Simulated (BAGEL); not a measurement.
**One shape, several levels: singlet CH4F2NSi+**

Aim: a comparison of 5 runs (HF/6-31G*, B3LYP/6-31G*, B3LYP/def2-SVP, PBE0/def2-SVP, RI-MP2/def2-SVP) of singlet CH4F2NSi+. 

The calculation is run with BAGEL 1.2.2.

## Step 1: Starting point

CH4F2NSi+ has 9 atoms, charge +1, and is taken as a singlet. SMILES of the parent species: `[CH2][Si](N)(F)F`. The coordinates come from a PBE0-D4/def2-TZVP relaxation. This is one conformer, not always the lowest. That shape belongs to the parent species and isn't relaxed for this state.

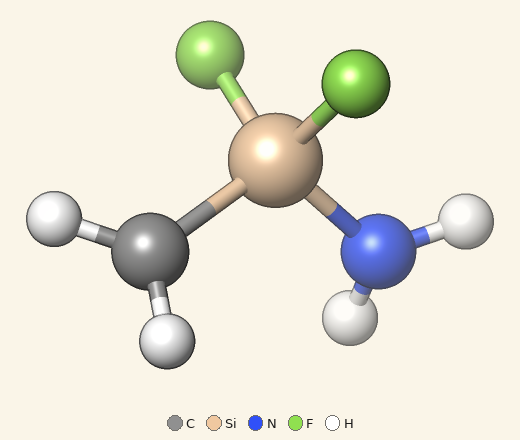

Viewed from a chosen angle; carbon grey, silicon light orange, nitrogen blue, fluorine green, hydrogen white.

## Step 2: The energy at HF/6-31G(d) (density fitting with qzvpp-jkfit, spherical functions) (run 1)

Input file hf.json:

```json
{ "bagel": [

{
  "title": "molecule",
  "basis": "6-31gs.json",
  "df_basis": "qzvpp-jkfit",
  "angstrom": true,
  "geometry": [
    { "atom": "C", "xyz": [      -0.763100,       1.160900,      -0.667300 ] },
    { "atom": "Si", "xyz": [       0.513100,      -0.062600,      -0.222300 ] },
    { "atom": "N", "xyz": [       0.040900,      -1.027100,       1.079700 ] },
    { "atom": "F", "xyz": [       0.867500,      -0.865400,      -1.552600 ] },
    { "atom": "F", "xyz": [       1.891100,       0.605000,       0.209000 ] },
    { "atom": "H", "xyz": [      -1.341000,       1.694200,       0.079700 ] },
    { "atom": "H", "xyz": [      -0.975600,       1.430100,      -1.696400 ] },
    { "atom": "H", "xyz": [      -0.863600,      -1.465700,       1.112900 ] },
    { "atom": "H", "xyz": [       0.719500,      -1.515700,       1.640200 ] }
  ]
},

{ "title": "hf", "charge": 1 },

{ "title": "print", "file": "orbitals.molden", "orbitals": true }

]}
```

The basis set 6-31G* is read from a file made from the Basis Set Exchange's data (not shown).

Run with:

```bash
$ BAGEL_NUM_THREADS=1 BAGEL hf.json > hf.out
```

The program printed:

```text
* using 1 threads per process

  ===============================================================
  ===============================================================

  *** Geometry ***

  { "atom" : "C", "xyz" : [     -1.442050,      2.193783,     -1.261014 ] },
  { "atom" : "Si", "xyz" : [      0.969618,     -0.118297,     -0.420086 ] },
  { "atom" : "N", "xyz" : [      0.077290,     -1.940938,      2.040337 ] },
  { "atom" : "F", "xyz" : [      1.639337,     -1.635369,     -2.933989 ] },
  { "atom" : "F", "xyz" : [      3.573661,      1.143284,      0.394953 ] },
  { "atom" : "H", "xyz" : [     -2.534123,      3.201574,      0.150611 ] },
  { "atom" : "H", "xyz" : [     -1.843617,      2.702497,     -3.205731 ] },
  { "atom" : "H", "xyz" : [     -1.631967,     -2.769772,      2.103076 ] },
  { "atom" : "H", "xyz" : [      1.359658,     -2.864258,      3.099529 ] },

  Number of auxiliary basis functions:      506

  Since a DF basis is specified, we compute 2- and 3-index integrals:
    o Being stored without compression. Storage requirement is 0.027 GB

  Number of basis functions:       82
  Number of electrons      :       49

    * METHOD: MOLECULE                             0.30

  *** RHF ***

  === Nuclear Repulsion ===
   250.6697114422

      * DIIS with orbital gradients will be used.

  === RHF iteration (6-31gs.json) ===
      0       -581.87674712          0.02574170           0.07
      1       -582.11505089          0.01539966           0.07
      2       -582.22489581          0.00149099           0.07
      3       -582.22633770          0.00045178           0.07
      4       -582.22645761          0.00011599           0.07
      5       -582.22646848          0.00003180           0.07
      6       -582.22646997          0.00001392           0.07
      7       -582.22647036          0.00000588           0.07
      8       -582.22647044          0.00000220           0.07
      9       -582.22647044          0.00000113           0.07
     10       -582.22647045          0.00000046           0.07
     11       -582.22647045          0.00000018           0.07
     12       -582.22647045          0.00000008           0.06
     13       -582.22647045          0.00000003           0.07
     14       -582.22647045          0.00000001           0.06
     15       -582.22647045          0.00000001           0.07
    * SCF iteration converged.

    * Permanent dipole moment:
           (    2.925290,    -1.567691,     0.107510) a.u.

    * METHOD: HF                                   1.29

    * METHOD: PRINT                                0.02

  ===============================================================
```

It took 1.7 s on 1 thread of Arm Neoverse V1, shared host; peak memory 0.12 GiB.

## Step 3: A single-point energy at B3LYP/6-31G(d) (density fitting with qzvpp-jkfit, spherical functions) (run 2)

Input file dft.json:

```json
{ "bagel" : [

{
  "title" : "molecule",
  "basis" : "6-31gs.json",
  "df_basis" : "qzvpp-jkfit",
  "angstrom" : true,
  "geometry" : [
    { "atom" : "C", "xyz" : [      -0.763100,       1.160900,      -0.667300 ] },
    { "atom" : "Si", "xyz" : [       0.513100,      -0.062600,      -0.222300 ] },
    { "atom" : "N", "xyz" : [       0.040900,      -1.027100,       1.079700 ] },
    { "atom" : "F", "xyz" : [       0.867500,      -0.865400,      -1.552600 ] },
    { "atom" : "F", "xyz" : [       1.891100,       0.605000,       0.209000 ] },
    { "atom" : "H", "xyz" : [      -1.341000,       1.694200,       0.079700 ] },
    { "atom" : "H", "xyz" : [      -0.975600,       1.430100,      -1.696400 ] },
    { "atom" : "H", "xyz" : [      -0.863600,      -1.465700,       1.112900 ] },
    { "atom" : "H", "xyz" : [       0.719500,      -1.515700,       1.640200 ] }
  ]
},

{ "title" : "ks", "xc_func" : "b3lyp", "charge" : 1 },

{ "title" : "print", "file" : "orbitals.molden", "orbitals" : true }

]}
```

The basis set 6-31G* is read from a file made from the Basis Set Exchange's data (not shown).

Run with:

```bash
$ BAGEL_NUM_THREADS=1 BAGEL dft.json > dft.out
```

The program printed:

```text
* using 1 threads per process

  ===============================================================
  ===============================================================

  *** Geometry ***

  { "atom" : "C", "xyz" : [     -1.442050,      2.193783,     -1.261014 ] },
  { "atom" : "Si", "xyz" : [      0.969618,     -0.118297,     -0.420086 ] },
  { "atom" : "N", "xyz" : [      0.077290,     -1.940938,      2.040337 ] },
  { "atom" : "F", "xyz" : [      1.639337,     -1.635369,     -2.933989 ] },
  { "atom" : "F", "xyz" : [      3.573661,      1.143284,      0.394953 ] },
  { "atom" : "H", "xyz" : [     -2.534123,      3.201574,      0.150611 ] },
  { "atom" : "H", "xyz" : [     -1.843617,      2.702497,     -3.205731 ] },
  { "atom" : "H", "xyz" : [     -1.631967,     -2.769772,      2.103076 ] },
  { "atom" : "H", "xyz" : [      1.359658,     -2.864258,      3.099529 ] },

  Number of auxiliary basis functions:      506

  Since a DF basis is specified, we compute 2- and 3-index integrals:
    o Being stored without compression. Storage requirement is 0.027 GB

  Number of basis functions:       82
  Number of electrons      :       49

    * METHOD: MOLECULE                             0.28

  *** Kohn-Sham DFT ***

    * Removing 16684 points whose weight is below 1.00e-10
    * Grid points: 117470

  === Nuclear Repulsion ===
   250.6697114422

       - DIIS with orbital gradients will be used.

  === KS iteration (b3lyp / 6-31gs.json) ===
      0       -540.16753339          0.12294104           0.38
      1       -423.40460140          0.19804079           0.36
      2       -519.92002562          0.16648936           0.36
      3       -572.88986090          0.09559900           0.36
      4       -569.75780550          0.10745114           0.35
      5       -583.84619601          0.02395526           0.36
      6       -582.72789217          0.04149234           0.35
      7       -584.12301425          0.00924065           0.35
      8       -584.15330708          0.00533385           0.35
      9       -584.16614691          0.00318200           0.35
     10       -583.23858324          0.03073816           0.35
     11       -584.17262881          0.00135680           0.35
     12       -584.12125723          0.01003164           0.35
     13       -584.14141070          0.00792844           0.35
     14       -584.16692384          0.00392345           0.35
     15       -584.16583883          0.00411661           0.36
     16       -584.16724858          0.00385546           0.35
     17       -584.17494179          0.00127924           0.36
     18       -584.17592896          0.00029256           0.36
     19       -584.17596585          0.00010603           0.36
     20       -584.17597030          0.00004451           0.35
     21       -584.17597161          0.00000835           0.36
     22       -584.17597163          0.00000523           0.36
     23       -584.17597165          0.00000030           0.36
     24       -584.17597165          0.00000034           0.35
     25       -584.17597165          0.00000009           0.35
     26       -584.17597165          0.00000001           0.35
    * SCF iteration converged.

    * Permanent dipole moment:
           (    2.481978,    -0.921773,    -0.336881) a.u.

    * METHOD: KS                                  10.21

    * METHOD: PRINT                                0.02

  ===============================================================
```

It took 11 s on 1 thread of Arm Neoverse V1, shared host; peak memory 0.47 GiB.

Runs 3 to 4 aren't shown in full; the table further down has their settings and results.

## Step 4: A single-point energy at RI-MP2/def2-SVP (density fitting with qzvpp-jkfit) (run 5)

Input file calc.json:

```json
{ "bagel": [

{
  "title": "molecule",
  "basis": "svp",
  "df_basis": "qzvpp-jkfit",
  "angstrom": true,
  "geometry": [
    { "atom": "C", "xyz": [      -0.763100,       1.160900,      -0.667300 ] },
    { "atom": "Si", "xyz": [       0.513100,      -0.062600,      -0.222300 ] },
    { "atom": "N", "xyz": [       0.040900,      -1.027100,       1.079700 ] },
    { "atom": "F", "xyz": [       0.867500,      -0.865400,      -1.552600 ] },
    { "atom": "F", "xyz": [       1.891100,       0.605000,       0.209000 ] },
    { "atom": "H", "xyz": [      -1.341000,       1.694200,       0.079700 ] },
    { "atom": "H", "xyz": [      -0.975600,       1.430100,      -1.696400 ] },
    { "atom": "H", "xyz": [      -0.863600,      -1.465700,       1.112900 ] },
    { "atom": "H", "xyz": [       0.719500,      -1.515700,       1.640200 ] }
  ]
},

{
  "title": "hf",
  "charge": 1
},

{
  "title": "mp2",
  "charge": 1,
  "ncore": 9
}

]}
```

Run with:

```bash
$ BAGEL_NUM_THREADS=1 BAGEL calc.json > calc.out
```

The program printed:

```text
* using 1 threads per process

  ===============================================================
  ===============================================================

  *** Geometry ***

  { "atom" : "C", "xyz" : [     -1.442050,      2.193783,     -1.261014 ] },
  { "atom" : "Si", "xyz" : [      0.969618,     -0.118297,     -0.420086 ] },
  { "atom" : "N", "xyz" : [      0.077290,     -1.940938,      2.040337 ] },
  { "atom" : "F", "xyz" : [      1.639337,     -1.635369,     -2.933989 ] },
  { "atom" : "F", "xyz" : [      3.573661,      1.143284,      0.394953 ] },
  { "atom" : "H", "xyz" : [     -2.534123,      3.201574,      0.150611 ] },
  { "atom" : "H", "xyz" : [     -1.843617,      2.702497,     -3.205731 ] },
  { "atom" : "H", "xyz" : [     -1.631967,     -2.769772,      2.103076 ] },
  { "atom" : "H", "xyz" : [      1.359658,     -2.864258,      3.099529 ] },

  Number of auxiliary basis functions:      506

  Since a DF basis is specified, we compute 2- and 3-index integrals:
    o Being stored without compression. Storage requirement is 0.036 GB

  Number of basis functions:       94
  Number of electrons      :       49

    * METHOD: MOLECULE                             0.27

  *** RHF ***

  === Nuclear Repulsion ===
   250.6697114422

      * DIIS with orbital gradients will be used.

  === RHF iteration (svp) ===
      0       -581.59026357          0.02184210           0.09
      1       -581.81025598          0.01322053           0.08
      2       -581.91249411          0.00129271           0.08
      3       -581.91391047          0.00043193           0.08
      4       -581.91403720          0.00011007           0.08
      5       -581.91404796          0.00002828           0.08
      6       -581.91404934          0.00001305           0.08
      7       -581.91404974          0.00000583           0.08
      8       -581.91404982          0.00000226           0.08
      9       -581.91404983          0.00000109           0.08
     10       -581.91404984          0.00000045           0.08
     11       -581.91404984          0.00000020           0.08
     12       -581.91404984          0.00000010           0.08
     13       -581.91404984          0.00000003           0.08
     14       -581.91404984          0.00000002           0.08
     15       -581.91404984          0.00000001           0.08
    * SCF iteration converged.

    * Permanent dipole moment:
           (    2.972606,    -1.583856,     0.077701) a.u.

    * METHOD: HF                                   1.52

  *** RHF ***

  === Nuclear Repulsion ===
   250.6697114422

      * DIIS with orbital gradients will be used.

  === RHF iteration (svp) ===
      0       -581.91404984          0.00000001           0.08
    * SCF iteration converged.

    * Permanent dipole moment:
           (    2.972606,    -1.583856,     0.077701) a.u.

  === DF-MP2 calculation ===

    * freezing 9 orbitals
    * 3-index integral transformation done
    * assembly done

      MP2 correlation energy:   -0.7250460056      0.06

      MP2 total energy:       -582.6390958419

    * METHOD: MP2                                  0.23

  ===============================================================
```

Run time: 2.1 s. Hardware: 1 thread of Arm Neoverse V1, shared host; peak memory 0.14 GiB.

## Step 5: All runs side by side

| run | level | frozen core orbitals | energy (Eh) | HOMO energy (eV) | LUMO energy (eV) | HOMO–LUMO gap (eV) | wall time |
| --- | --- | --- | --- | --- | --- | --- | --- |
| 1 | HF/6-31G* (density fitting with qzvpp-jkfit, spherical functions) | – | -582.226470 | -16.77 | -8.03 | 8.74 | 1.7 s |
| 2 | B3LYP/6-31G* (density fitting with qzvpp-jkfit, spherical functions) | – | -584.175972 | -13.39 | -12.37 | 1.02 | 11 s |
| 3 | B3LYP/def2-SVP (density fitting with qzvpp-jkfit) | – | -583.876755 | -13.51 | -12.50 | 1.02 | 11 s |
| 4 | PBE0/def2-SVP (density fitting with qzvpp-jkfit) | – | -583.431064 | -13.70 | -12.42 | 1.28 | 13 s |
| 5 | RI-MP2/def2-SVP (density fitting with qzvpp-jkfit) | 9 | -582.639096 | – | – | – | 2.1 s |

## Step 6: Summary of results

| quantity | value |
| --- | --- |
| run 5: total energy | -582.63910 Eh |
| run 5: correlation energy (9 core orbitals frozen) | -725.0 mEh |

In words: Over runs 1, 2, 3, 4 the HOMO–LUMO gap runs from 1.02 eV (B3LYP/def2-SVP) to 8.74 eV (HF/6-31G*). The two ends differ in method and basis. Totals of different functionals can't be ranked against each other. All runs together took 39 s, the longest 13 s.
